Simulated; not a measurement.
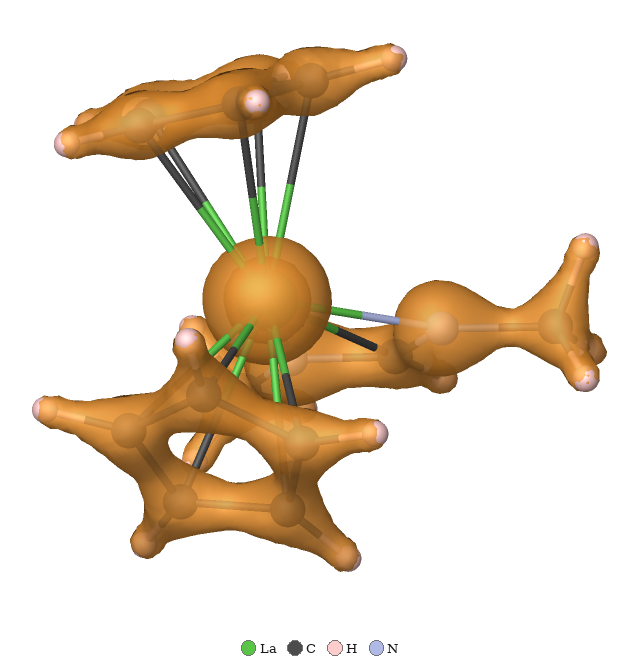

*C₁₃H₁₇LaN₂ (LaCp2(fmdMe)). Isosurface of the electron density at 1.5 e/Å³ (orange), seen at an oblique angle.*

Geometry: r2SCAN-D4/def2-SVP; core potentials replace the inner electrons of La.

These are results of RKS PBE0-D4/def2-TZVP, not measurements.

Input

```
crystal:
  periodic: [false, false, false]
  atoms:
    - {symbol: La, position_ang: [-0.459154, -0.004137, 0.000140]}
    - {symbol: C, position_ang: [-0.453231, 0.170660, 2.848413]}
    - {symbol: C, position_ang: [-1.057326, -1.082831, 2.568653]}
    - {symbol: C, position_ang: [-2.323648, -0.838190, 1.969881]}
    - {symbol: C, position_ang: [-2.503428, 0.568804, 1.884547]}
    - {symbol: C, position_ang: [-1.346662, 1.191434, 2.426598]}
    - {symbol: H, position_ang: [0.520853, 0.323383, 3.317280]}
    - {symbol: H, position_ang: [-0.633400, -2.062971, 2.799078]}
    - {symbol: H, position_ang: [-3.050587, -1.595758, 1.667947]}
    - {symbol: H, position_ang: [-3.389554, 1.078712, 1.500134]}
    - {symbol: H, position_ang: [-1.185598, 2.267105, 2.532155]}
    - {symbol: C, position_ang: [-0.449280, -0.305105, -2.837221]}
    - {symbol: C, position_ang: [-0.915750, 1.017355, -2.620402]}
    - {symbol: C, position_ang: [-2.206022, 0.937950, -2.027458]}
    - {symbol: C, position_ang: [-2.538696, -0.435986, -1.883868]}
    - {symbol: C, position_ang: [-1.451665, -1.203688, -2.381890]}
    - {symbol: H, position_ang: [0.505749, -0.582857, -3.287503]}
    - {symbol: H, position_ang: [-0.385440, 1.934359, -2.886808]}
    - {symbol: H, position_ang: [-2.849378, 1.782432, -1.769153]}
    - {symbol: H, position_ang: [-3.477546, -0.829541, -1.488371]}
    - {symbol: H, position_ang: [-1.408757, -2.294190, -2.439548]}
    - {symbol: N, position_ang: [1.779158, 1.152465, 0.011175]}
    - {symbol: C, position_ang: [2.531516, 2.380016, 0.007904]}
    - {symbol: C, position_ang: [2.429628, -0.003171, 0.008980]}
    - {symbol: N, position_ang: [1.780342, -1.159472, 0.005689]}
    - {symbol: C, position_ang: [2.534057, -2.386212, 0.009930]}
    - {symbol: H, position_ang: [2.313209, 2.987864, -0.889465]}
    - {symbol: H, position_ang: [3.624455, 2.198658, 0.026269]}
    - {symbol: H, position_ang: [2.286065, 3.007177, 0.884344]}
    - {symbol: H, position_ang: [3.547678, -0.002603, 0.009408]}
    - {symbol: H, position_ang: [2.319621, -2.991705, 0.909880]}
    - {symbol: H, position_ang: [3.626736, -2.203800, -0.012959]}
    - {symbol: H, position_ang: [2.286057, -3.016177, -0.863739]}
basis:
  gaussian: {orbitals: def2-TZVP, fitting: {mean_field: def2-universal-jkfit}, initial_orbitals: start.molden}
hamiltonian: {xc: pbe0, dispersion: d4}
scf: {omitted_lower_state_checks: [starts]}
output: {orbitals: {seedname: orbitals}}
```

Command:

```sh
dft run in.yaml --threads 2 --pin off --events-out ev --progress --plain --max-ram 22528MiB --backend cuda --devices 0, --max-vram 18GiB
```

What does this surface tell about the bonding?

Answer. At this value the surface falls into four separate pieces. It bridges the sampled C–N (1.33 Å) and C–C (1.42 Å) contacts, where the density stays above the isovalue. It is pinched off along the sampled La–N (2.52 Å) and C–La (2.84 Å) contacts. On the grid the lowest density along these lines, outside the cores, is 2.4 e/Å³ (C–N, 1.33 Å), 2 e/Å³ (C–C, 1.42 Å), 0.36 e/Å³ (La–N, 2.52 Å) and 0.22 e/Å³ (C–La, 2.84 Å).

The PBE0-D4/def2-TZVP single point behind this (33 atoms in its input) took 3.4 s (wall time) on one NVIDIA H100 GPU, with 2 threads of AMD EPYC 7R13. The host and GPU were shared with other jobs. The program was a development build.
